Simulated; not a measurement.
# BH3Cl (doublet): trial inputs and their diagnosis at distance Cl1–H2 along a hydrogen transfer = 1.369 Å

2 inputs are run for BH3Cl (doublet) as typed; the log has to tell whether the result can be used and what must change.

The runs use an electronic-structure code, Gaussian basis; the settings change from run to run.

## 1. The system

The geometry derives from fragments relaxed apart (PBE0/def2-TZVP) and kept rigid, so it is no stationary point. A hydrogen atom is moved between rigid fragments.

5 atoms, charge 0, spin multiplicity 2.

Atoms are counted from 1 here; the program's logs count them from 0.

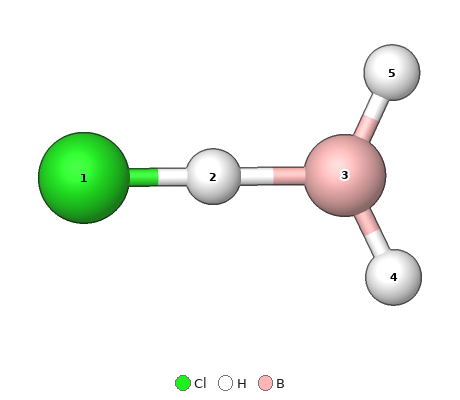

The structure; chlorine green, hydrogen white, boron pink; atoms are numbered from 1 in the order of the file.

## 2. Try 1

Contents of in.yaml:

```yaml
crystal:
  periodic: [false, false, false]
  atoms:
    - {symbol: Cl, position_ang: [-0.767873, 0.000000, 0.000000]}
    - {symbol: H, position_ang: [0.601127, 0.000000, 0.000000]}
    - {symbol: B, position_ang: [1.995127, 0.000000, 0.000000]}
    - {symbol: H, position_ang: [2.504200, 0.000000, 1.077008]}
    - {symbol: H, position_ang: [2.504201, 0.000000, -1.077008]}
basis:
  gaussian: {orbitals: "6-31G*"}
magnetization: {spin_polarized: false, initial_magnetization: 1}
hamiltonian: {xc: pbe}
correlation: {method: fic_mrcisd_q, electrons: outside_noble_gas, active_space: {window: {electrons: 3, orbitals: 3}}}
accuracy: high
```

The run is started by

```bash
$ dft run in.yaml --threads 1 --pin off --events-out ev --progress --plain --max-ram 2393MiB
```

Output:

```text
Error: invalid value for `correlation.active_space`: it starts from restricted Hartree–Fock orbitals; set hamiltonian.xc: hf without magnetization.spin_polarized
```

It took 0.03 s on 1 thread of Arm Neoverse V1, shared host.

What is wrong: The run was refused. An active space is asked on a functional's orbitals. Cure: start from Hartree-Fock.

## 3. Try 2

Contents of in.yaml:

```yaml
crystal:
  periodic: [false, false, false]
  atoms:
    - {symbol: Cl, position_ang: [-0.767873, 0.000000, 0.000000]}
    - {symbol: H, position_ang: [0.601127, 0.000000, 0.000000]}
    - {symbol: B, position_ang: [1.995127, 0.000000, 0.000000]}
    - {symbol: H, position_ang: [2.504200, 0.000000, 1.077008]}
    - {symbol: H, position_ang: [2.504201, 0.000000, -1.077008]}
basis:
  gaussian: {orbitals: 6-31G}
magnetization: {spin_polarized: false, initial_magnetization: 1}
correlation: {method: fic_mrcisd_q, electrons: outside_noble_gas}
```

Same command.

Output:

```text
Error: this correlation method needs an active space: name one as the reference
```

Wall time 0.03 s (1 thread of Arm Neoverse V1, shared host).

Diagnosis: The run was refused. This method needs an active space and has none. To mend it, add an active_space block.

## 4. Summary

```csv
try,level,ended,cause,time
1,"MRCISD+Q(3,3)/6-31G*",refused,an active space is asked on a functional's orbitals,0.03 s
2,'fic_mrcisd_q'/6-31G,refused,this method needs an active space and has none,0.03 s
```

2 refused.
